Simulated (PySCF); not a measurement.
**C$_{6}$H$_{10}$FNSi$_{2}$ (SMILES C=C(C)[SiH2]/C(F)=C/[SiH2]C#N): density, localisation and related maps**

Input

```
{"job": {"kind": "nmr", "xc": "PBE0", "basis": "pcSseg-1"}, "charge": 0, "multiplicity": 1}
C     -2.818777    -0.615611     0.849922
C     -2.037499    -0.057817    -0.065849
C     -1.916540     1.432967    -0.179641
Si    -1.052054    -1.088310    -1.303402
C      0.795630    -0.901035    -0.879302
F      1.612900    -1.396802    -1.851886
C      1.358739    -0.386515     0.208805
Si     3.210062    -0.256841     0.529056
C      3.490740     1.568270     0.836826
N      3.648428     2.687449     1.023911
H     -2.926521    -1.684001     0.932756
H     -3.389073    -0.029124     1.555186
H     -0.871243     1.737807    -0.148934
H     -2.324848     1.764997    -1.133543
H     -2.454461     1.936156     0.621547
H     -1.383762    -2.512246    -1.201284
H     -1.227849    -0.593237    -2.672379
H      0.679449    -0.010928     0.961428
H      3.568945    -0.950610     1.769984
H      4.032584    -0.633890    -0.615628
```

Run with:

```sh
OMP_NUM_THREADS=1 python probes_run.py task.json out
```

Geometry: GFN2-xTB.

The calculation used PySCF, PBE0/pcSseg-1, SCF density, gas phase, non-relativistic.

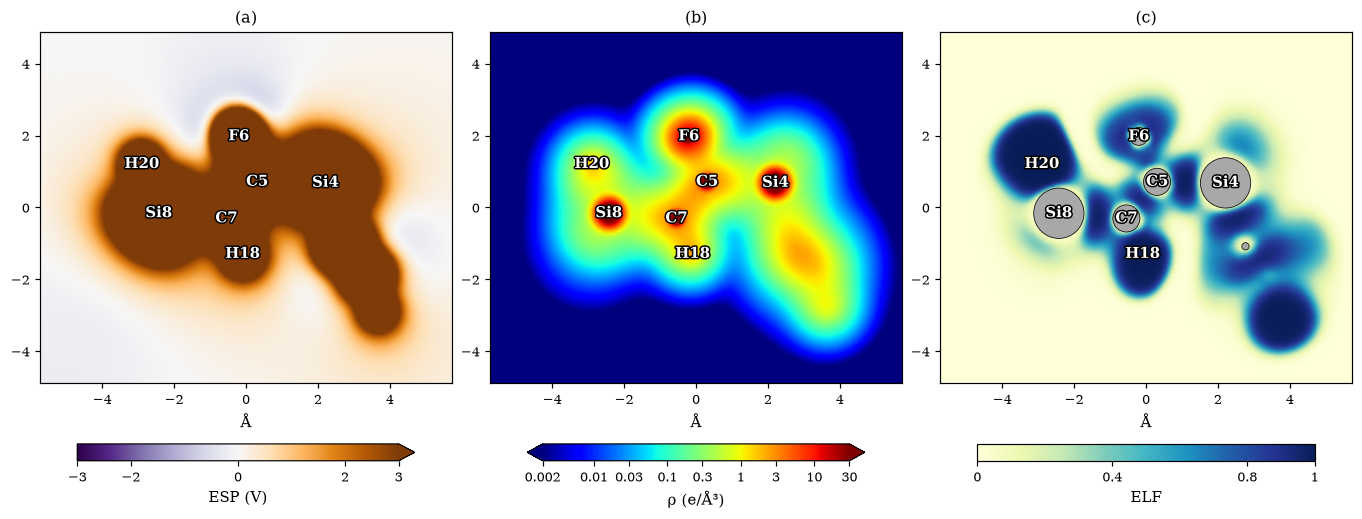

Figure 1. (a) molecular electrostatic potential; (b) total electron density; (c) electron localisation function on the plane of atoms C5, C7 and Si8. Grey discs cover the atomic cores in the ELF map.

**Interpret the plot.**

Atoms in the plane: Si, C, F and H. C–C (1.33 Å): the density is about 2.3 e/Å³ at the midpoint; the ELF peaks at about 0.90 between the atoms; a multiple bond. C–F (1.36 Å): the density is about 2.2 e/Å³ at the midpoint, with its minimum of 1.7 e/Å³ about 0.5 Å from C; the ELF peaks at about 0.85 between the atoms: a shared but strongly polarised pair. C–Si (1.88 Å): the density is about 0.92 e/Å³ at the midpoint; the ELF peaks at about 0.95 between the atoms, as expected for localised, covalent bonding. C–H (1.08 Å): ρ at the midpoint is about 2 e/Å³; the ELF climbs to about 1 towards the hydrogen, as it does in any bond to H (an ordinary covalent bond to hydrogen). Si–H (1.46 Å): ρ is about 0.84 e/Å³ halfway; the ELF climbs to about 1 towards the hydrogen. The ELF also peaks beside F6, away from the bonds: lone-pair regions. In this plane, outside the dense part of the molecule, the potential is most negative (−0.6 V) near F6.

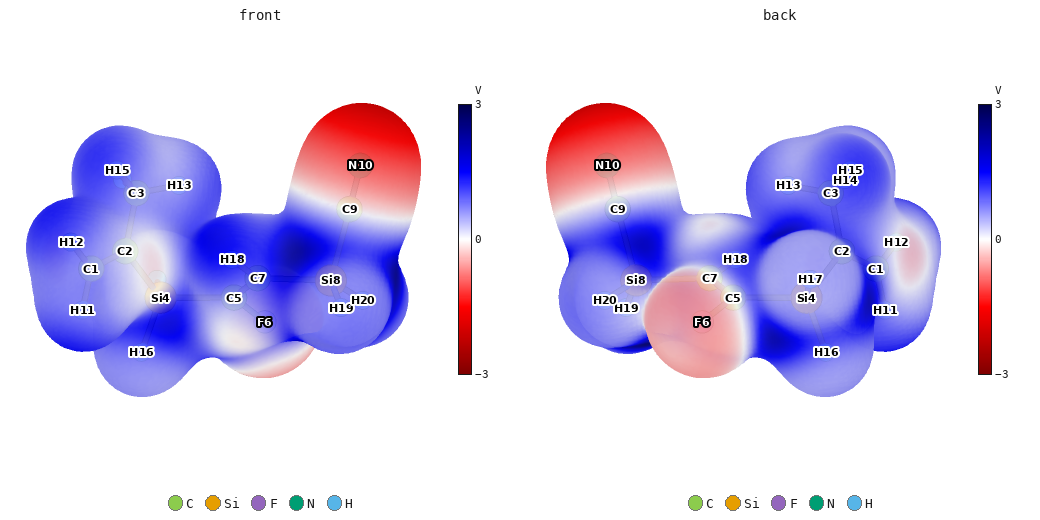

Figure 2. The electrostatic potential painted on the density surface at 0.004 e/bohr³, seen from the front and from behind; red is negative and blue positive.

**Which sites attract a positive test charge, and which a negative one?**

A positive charge is drawn to the negative regions and a negative charge to the positive ones. The most negative region (about −2.0 V) lies over N10, the most positive (about +2.4 V) over Si8. N10 is a likely acceptor of a hydrogen bond.

Cost: the PBE0/pcSseg-1 NMR shielding run behind this (20 atoms in its input) took 2 min of wall time on one thread of Arm Neoverse N1, with a peak memory of 1.1 GiB. The host was shared with other jobs, which can slow a run.
